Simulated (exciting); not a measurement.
# GaN: the N K edge from the Bethe–Salpeter equation, part 2 of 3

Aim: the N K absorption edge of GaN with the electron–hole interaction treated explicitly, and what each term of the kernel does.

exciting sodium; X-ray absorption, core-level Bethe-Salpeter equation, exchange and statically screened direct term, Tamm-Dancoff, all-electron LAPW+lo LDA.

So far. Step 3 (A richer basis for the empty states): Against the first ground state the total energy moves by -4 meV an atom and the gap by 0.00 eV.

### 4. Screening, kernels and BSE for N atom 2

The absorber has 4 Ga at 1.95 Å (tetrahedral, site symmetry -43m).

File input.xml:

```
<input>
  <title>GaN</title>
  <structure speciespath="." autormt="false" epslat="1.0e-5">
    <crystal>
      <basevect>0.0000000000 4.2584989691 4.2584989691</basevect>
      <basevect>4.2584989691 0.0000000000 4.2584989691</basevect>
      <basevect>4.2584989691 4.2584989691 0.0000000000</basevect>
    </crystal>
    <species speciesfile="Ga.xml" rmt="2.074">
      <atom coord="0.0000000000 0.0000000000 0.0000000000"/>
    </species>
    <species speciesfile="N.xml" rmt="1.504">
      <atom coord="0.2500000000 0.2500000000 0.2500000000"/>
    </species>
  </structure>
  <groundstate do="skip" xctype="LDA_PW" ngridk="6 6 6" rgkmax="7" gmaxvr="14" nempty="8" swidth="0.001" maxscl="100" epsengy="1e-5"/>
  <xs xstype="BSE" ngridk="6 6 6" ngridq="6 6 6" vkloff="0.097 0.273 0.493" rgkmax="7" nempty="15" gqmax="3" lmaxapwwf="5" lmaxemat="2" broad="0.01654" tevout="true">
    <energywindow intv="13.286 14.903" points="439"/>
    <screening screentype="full" nempty="30"/>
    <BSE xas="true" xasspecies="2" xasatom="1" xasedge="K" bsetype="singlet" nstlxas="1 11"/>
    <qpointset>
      <qpoint>0 0 0</qpoint>
    </qpointset>
    <plan>
      <doonly task="xsgeneigvec"/>
      <doonly task="writepmatxs"/>
      <doonly task="scrgeneigvec"/>
      <doonly task="scrwritepmat"/>
      <doonly task="screen"/>
      <doonly task="scrcoulint"/>
      <doonly task="exccoulint"/>
    </plan>
  </xs>
</input>
```

File input.xml for the last start (plan only):

```
  <plan>
    <doonly task="bse"/>
  </plan>
```

Command:

```sh
$ OMP_NUM_THREADS=1 mpirun -n 2 exciting
$ OMP_NUM_THREADS=2 exciting
```

Numbers of over 12 decimals in the logs are rounded to 6 here.

Log:

```text
| EXCITING SODIUM started for task xsgeneigvec ( 301)                          =
One-shot GS runs for BSE calculations
One-shot GS runs for k+qmt/2 grids
Info(xsgeneigvec): Generating eigenvectors for Q-point      1
Info(xsgeneigvec): Generation of eigenvectors finished
| EXCITING SODIUM started for task writepmatxs ( 320)                          =
Info(writepmatxs): Momentum matrix elements finished
| EXCITING SODIUM started for task scrgeneigvec ( 401)                         =
One-shot GS runs for BSE calculations
One-shot GS runs for k+qmt/2 grids
Info(xsgeneigvec): Generating eigenvectors for Q-point      1
Using screening GS parameters.
Info(xsgeneigvec): Generation of eigenvectors finished
| EXCITING SODIUM started for task scrwritepmat ( 420)                         =
Info(writepmatxs): Momentum matrix elements finished
Info(scrwritepmat): Momentum matrix elements for screening finished
| EXCITING SODIUM started for task screen ( 430)                               =
Info(screenlauncher): Calculating screening for unshifted q-grid.
Info(screenlauncher): Number of q points:      22
Info(screenlauncher): lowest (partially)  unoccupied state:     10
Info(screenlauncher): highest (partially) occupied state  :      9
Info(screenlauncher): number of occupied states considered:    9
Info(screenlauncher): number of unoccupied states considered:   31
Info(screenlauncher): Starting loop over q-points
Info(screenlauncher): Screening for unshifted q-grid finished
Info(screenlauncher): Screening finished
| EXCITING SODIUM started for task scrcoulint ( 440)                           =
Info(scrcoulintlauncher): Setting up screened Coulomb interaction matrix W.
Info(scrcoulintlauncher): Using momentum transfer vectors from list :   1 to  1
Info(scrcoulintlauncher): Calculating screened Coulomb interaction matrix W
Info(scrcoulintlauncher): Momentum transfer list index: iqmt=  1
Info(scrcoulintlauncher): Momentum transfer: vqmtl=   0.000   0.000   0.000
Info(scrcoulintlauncher): Calculating RR block of W
Info(scrcoulint): Inspecting occupations...
Info(setranges_modxs): Number of non-reduced k-points:      216
Info(setranges_modxs): Number of states considered:       25
Info(setranges_modxs): Number of (partially) occupied states:        2
Info(setranges_modxs): Highest (partially) occupied states:        9
Info(setranges_modxs): Number of (partially) unoccupied states:       16
Info(setranges_modxs): Lowest (partially) unoccupied states:       10
Info(scrcoulint): Selecting transitions...
Info(select_transitions): Inspecting transitions in the  band interval:
  lowest occupied state:   1
  highest occupied state:   2
  lowest unoccupied state:  10
  highest unoccupied state:  20
  Opening gap with a scissor of:      0.000/H      0.000/eV
Info(select_transitions): Number of participating transitions:    4752
Info(scrcoulint): Size of file SCCLI will be about     0.169024 GB
Info(scrcoulint): Using q-grid
Info(scrcoulint): Number of reduced q-points:     22
Info(scrcoulint): Number of non-reduced q-points:    216
Info(scrcoulint): Calculating W(G1,G2,qr) fourier coefficients
Info(scrcoulint): Calculating W matrix elements
Info(scrcoulintlauncher): Screened coulomb interaction finished for iqmt=   1
| EXCITING SODIUM started for task exccoulint ( 441)                           =
Info(exccoulintlauncher): Setting up exchange interaction matrix V.
Info(exccoulintlauncher): Using momentum transfer vectors from list :   1 to  1
Info(exccoulintlauncher):Calculating exchange interaction matrix V
Info(exccoulintlauncher): Momentum transfer list index: iqmt=  1
Info(exccoulintlauncher): Momentum transfer: vqmtl=   0.000   0.000   0.000
Info(exccoulintlauncher): Calculating RR block of V
Info(exccoulint): Inspecting occupations...
Info(setranges_modxs): Number of non-reduced k-points:      216
Info(setranges_modxs): Number of states considered:       25
Info(setranges_modxs): Number of (partially) occupied states:        2
Info(setranges_modxs): Highest (partially) occupied states:        9
Info(setranges_modxs): Number of (partially) unoccupied states:       16
Info(setranges_modxs): Lowest (partially) unoccupied states:       10
Info(exccoulint): Selecting transitions...
Info(select_transitions): Inspecting transitions in the  band interval:
  lowest occupied state:   1
  highest occupied state:   2
  lowest unoccupied state:  10
  highest unoccupied state:  20
  Opening gap with a scissor of:      0.000/H      0.000/eV
Info(select_transitions): Number of participating transitions:    4752
Info(exccoulint): Size of file EXCLI will be about     0.169024 GB
Info(exccoulint): Generating plane wave matrix elements for momentum transfer iqmt=   1
  Timing (in seconds)	   :     249.004
Info(exccoulint): Generating V matrix elements
Info(exccoulint): Zeroing Coulomb potential at G+qmt index:  1
Info(exccoulintlauncher): Exchange interaction finished for iqmt=   1
| EXCITING SODIUM started for task bse ( 445)                                  =
Info(bselauncher): Init time:    0.471776
Info(bselauncher): Setting up and diagonalizing BSE Hamiltonian.
Info(bselauncher): Using momentum transfer vectors from list :   1 to  1
Info(bselauncher): Distributing qmt-points over   1 processes.
Info(bselauncher): BSE type: singlet
Info(bselauncher): Momentum transfer list index: iqmt=  1
Info(bselauncher): Momentum transfer: vqmtl=   0.000   0.000   0.000
Info(bse): Inspecting occupations...
Info(setranges_modxs): Number of non-reduced k-points:      216
Info(setranges_modxs): Number of states considered:       25
Info(setranges_modxs): Number of (partially) occupied states:        2
Info(setranges_modxs): Highest (partially) occupied states:        9
Info(setranges_modxs): Number of (partially) unoccupied states:       16
Info(setranges_modxs): Lowest (partially) unoccupied states:       10
Info(select_transitions): Inspecting transitions in the  band interval:
  lowest occupied state:   1
  highest occupied state:   2
  lowest unoccupied state:  10
  highest unoccupied state:  20
  Opening gap with a scissor of:      0.000/H      0.000/eV
Info(select_transitions): Number of participating transitions:    4752
Info(bse): Selecting transitions...
Info(bse):bsegap (eV):   374.074950
Info(bse): Assembling BSE matrix
  RR/RA blocks of global BSE-Hamiltonian:
  Size of the Hamiltonian:    4752
  Number of k-points:     216
  Distributing matrix to   1 processes
  Local matrix shape   4752 x  4752
Info(bse): max local RAM needed for BSE matrices ~     0.336491 GB
Info(setup_bse_block): Setting up RR part of hamiltonian
Info(setup_bse_block): Singlet spin state
Info(bse): Diagonalizing RR Hamiltonian (TDA)
Info(bse): Invoking Lapack routine ZHEEVR
      4752 eigen solutions found in the interval:
         i1=       1 i2=    4752
Info(bse): Writing excition energies and oscillator strengths to text file.
Info(makespectrum_dist): Making spectrum using formula for coupling with time reversed AR basis.
Info(makespectrum_dist): Using formalism for vanishing momentum transfer.
Info(writederived): Writing quantities derived from the macroscopic dielectric function.
Info(bselauncher): Spectrum finished for iqmt=  1
Info(bselauncher): All done for BSE type singlet
```

Run time: 19 min. Hardware: 2 MPI ranks of Arm Neoverse V2, shared host.

Wall time by task: xsgeneigvec 7.3 s, writepmatxs 10 s, scrgeneigvec 7 s, scrwritepmat 2.2 s, screen 3.4 min, scrcoulint 10 min, exccoulint 4.2 min, bse 74 s.

The N K spectrum of N atom 2 (energy from the Kohn–Sham onset, core level to the lowest empty state found on the meshes used, 373.54 eV; the ground-state mesh sets it, and the shifted mesh has its lowest transition 0.54 eV above it; Im ε scaled to the maximum of the singlet run; cut below the end of the band set):

```
E (eV)  Im ε
  -2.0  0.03
  -1.0  0.05
   0.0  0.12
   1.0  0.42
   2.0  1.00
   3.0  0.81
   4.0  0.73
   5.0  0.56
   6.0  0.31
   7.0  0.48
   8.0  0.35
   9.0  0.27
  10.0  0.20
  11.0  0.15
  12.0  0.12
  13.0  0.09
  14.0  0.06
  15.0  0.06
  16.0  0.10
  17.0  0.12
  18.0  0.09
```

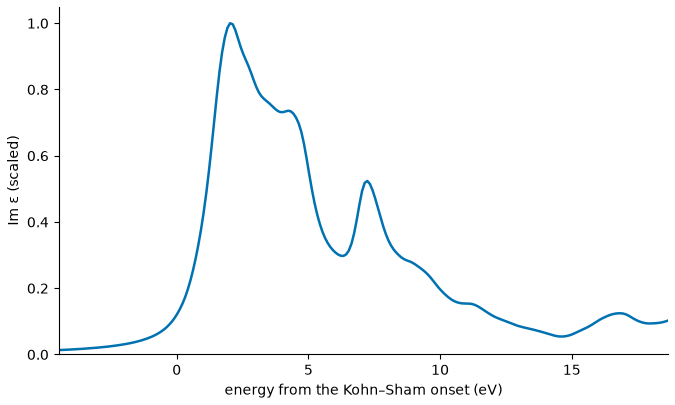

The N K edge of N atom 2.

Maxima (height): 2.0 eV (1.00) and 7.2 eV (0.52).

The Hamiltonian has 4752 rows. The lowest groups of eigenvalues and the brightest ones, on the scale above (the program counts from the shifted mesh's onset, 0.54 eV higher). Core spinors bring spin-forbidden partners, so dark means forbidden by spin or by symmetry, and the shifted mesh splits states that symmetry would keep together:

```
energy (eV)  states within 10 meV  relative strength
      0.106                     2              0.039
      0.537                     2               0.10
      0.777                     2               0.16
      0.931                     2               0.19
      1.091                     2               0.20
      1.243                     2               0.18
      1.343                     1               0.41
      1.624                     3               1.00
      1.902                     2               0.33
      1.934                     1               0.49
      2.019                     1               0.58
      4.703                     2               0.42
      7.091                     2               0.91
```

### 5. Independent particles

input.xml, as its differences from that of step 4:

```diff
@@ -19,3 +19,3 @@
     <screening screentype="full" nempty="30"/>
-    <BSE xas="true" xasspecies="2" xasatom="1" xasedge="K" bsetype="singlet" nstlxas="1 11"/>
+    <BSE xas="true" xasspecies="2" xasatom="1" xasedge="K" bsetype="IP" nstlxas="1 11"/>
     <qpointset>
@@ -24,9 +24,3 @@
     <plan>
-      <doonly task="xsgeneigvec"/>
-      <doonly task="writepmatxs"/>
-      <doonly task="scrgeneigvec"/>
-      <doonly task="scrwritepmat"/>
-      <doonly task="screen"/>
-      <doonly task="scrcoulint"/>
-      <doonly task="exccoulint"/>
+      <doonly task="bse"/>
     </plan>
```

Command:

```sh
$ OMP_NUM_THREADS=2 exciting
```

Log:

```text
| EXCITING SODIUM started for task bse ( 445)                                  =
Info(bselauncher): Init time:    0.474733
Info(bselauncher): Setting up and diagonalizing BSE Hamiltonian.
Info(bselauncher): Using momentum transfer vectors from list :   1 to  1
Info(bselauncher): Distributing qmt-points over   1 processes.
Info(bselauncher): BSE type: IP
Info(bselauncher): Momentum transfer list index: iqmt=  1
Info(bselauncher): Momentum transfer: vqmtl=   0.000   0.000   0.000
Info(bse): Inspecting occupations...
Info(setranges_modxs): Number of non-reduced k-points:      216
[...]
highest unoccupied state:  20
  Opening gap with a scissor of:      0.000/H      0.000/eV
Info(select_transitions): Number of participating transitions:    4752
Info(bse): Selecting transitions...
Info(bse):bsegap (eV):   374.074950
Info(bse): IP requested, nothing much to do
Info(bse): Writing excition energies and oscillator strengths to text file.
Info(makespectrum_dist): Making spectrum using formula for coupling with time reversed AR basis.
Info(makespectrum_dist): Using formalism for vanishing momentum transfer.
Info(writederived): Writing quantities derived from the macroscopic dielectric function.
Info(bselauncher): Spectrum finished for iqmt=  1
Info(bselauncher): All done for BSE type IP
```

Run time: 1.5 s. Hardware: 2 threads.

Maxima (height): 5.8 eV (0.79), 8.3 eV (0.63), 9.7 eV (0.55) and 17.5 eV (0.15). The spectrum differs from the singlet run by 75 % r.m.s. Moving the earlier curve by +3.6 eV leaves 38 %. The highest maximum lies at 5.8 eV (0.79), against 2.0 eV (1.00).

### 6. Exchange alone

input.xml, as its differences from that of step 5:

```diff
@@ -19,3 +19,3 @@
     <screening screentype="full" nempty="30"/>
-    <BSE xas="true" xasspecies="2" xasatom="1" xasedge="K" bsetype="IP" nstlxas="1 11"/>
+    <BSE xas="true" xasspecies="2" xasatom="1" xasedge="K" bsetype="RPA" nstlxas="1 11"/>
     <qpointset>
```

Command:

```sh
$ OMP_NUM_THREADS=2 exciting
```

Log:

```text
| EXCITING SODIUM started for task bse ( 445)                                  =
Info(bselauncher): Init time:    0.474463
Info(bselauncher): Setting up and diagonalizing BSE Hamiltonian.
Info(bselauncher): Using momentum transfer vectors from list :   1 to  1
Info(bselauncher): Distributing qmt-points over   1 processes.
Info(bselauncher): BSE type: RPA
Info(bselauncher): Momentum transfer list index: iqmt=  1
Info(bselauncher): Momentum transfer: vqmtl=   0.000   0.000   0.000
Info(bse): Inspecting occupations...
Info(setranges_modxs): Number of non-reduced k-points:      216
[...]
Info(setup_bse_block): Setting up RR part of hamiltonian
Info(setup_bse_block): Using RPA approximation
Info(bse): Diagonalizing RR Hamiltonian (TDA)
Info(bse): Invoking Lapack routine ZHEEVR
      4752 eigen solutions found in the interval:
         i1=       1 i2=    4752
Info(bse): Writing excition energies and oscillator strengths to text file.
Info(makespectrum_dist): Making spectrum using formula for coupling with time reversed AR basis.
Info(makespectrum_dist): Using formalism for vanishing momentum transfer.
Info(writederived): Writing quantities derived from the macroscopic dielectric function.
Info(bselauncher): Spectrum finished for iqmt=  1
Info(bselauncher): All done for BSE type RPA
```

Wall time 75 s (2 threads).

Maxima (height): 5.8 eV (0.76), 8.3 eV (0.62), 9.9 eV (0.57) and 17.5 eV (0.16). Against the independent-particle run the r.m.s. difference is 5 %. The highest maximum lies at 5.8 eV (0.76), against 5.8 eV (0.79).

### 7. Direct term alone

input.xml, as its differences from that of step 6:

```diff
@@ -19,3 +19,3 @@
     <screening screentype="full" nempty="30"/>
-    <BSE xas="true" xasspecies="2" xasatom="1" xasedge="K" bsetype="RPA" nstlxas="1 11"/>
+    <BSE xas="true" xasspecies="2" xasatom="1" xasedge="K" bsetype="triplet" nstlxas="1 11"/>
     <qpointset>
```

Command:

```sh
$ OMP_NUM_THREADS=2 exciting
```

Log:

```text
| EXCITING SODIUM started for task bse ( 445)                                  =
Info(bselauncher): Init time:    0.474354
Info(bselauncher): Setting up and diagonalizing BSE Hamiltonian.
Info(bselauncher): Using momentum transfer vectors from list :   1 to  1
Info(bselauncher): Distributing qmt-points over   1 processes.
Info(bselauncher): BSE type: triplet
Info(bselauncher): Momentum transfer list index: iqmt=  1
Info(bselauncher): Momentum transfer: vqmtl=   0.000   0.000   0.000
Info(bse): Inspecting occupations...
[...]
Info(setup_bse_block): Setting up RR part of hamiltonian
Info(setup_bse_block): Triplet spin state
Info(bse): Diagonalizing RR Hamiltonian (TDA)
Info(bse): Invoking Lapack routine ZHEEVR
      4752 eigen solutions found in the interval:
         i1=       1 i2=    4752
Info(bse): Writing excition energies and oscillator strengths to text file.
Info(makespectrum_dist): Making spectrum using formula for coupling with time reversed AR basis.
Info(makespectrum_dist): Using formalism for vanishing momentum transfer.
Info(writederived): Writing quantities derived from the macroscopic dielectric function.
Info(bselauncher): Spectrum finished for iqmt=  1
Info(bselauncher): All done for BSE type triplet
```

The job ended after 74 s (2 threads).

Maxima (height): 1.9 eV (1.09) and 7.2 eV (0.50). Against the singlet run the r.m.s. difference is 8 %. The highest maximum lies at 1.9 eV (1.09), against 2.0 eV (1.00).

(Part 2 of 3 ends here.)

[Banner, clock and machine lines of the logs are left out without a mark of their own.]

[Logs are printed without paths, hosts, clocks, repeated set-up lines and the standing remarks that a program may print on its own settings, such as how far it seeks lower states.]

[Hosts, paths, dates, database ids (printed as entryN), source tags and the programs' standing remarks are cut or masked in the printed files.]
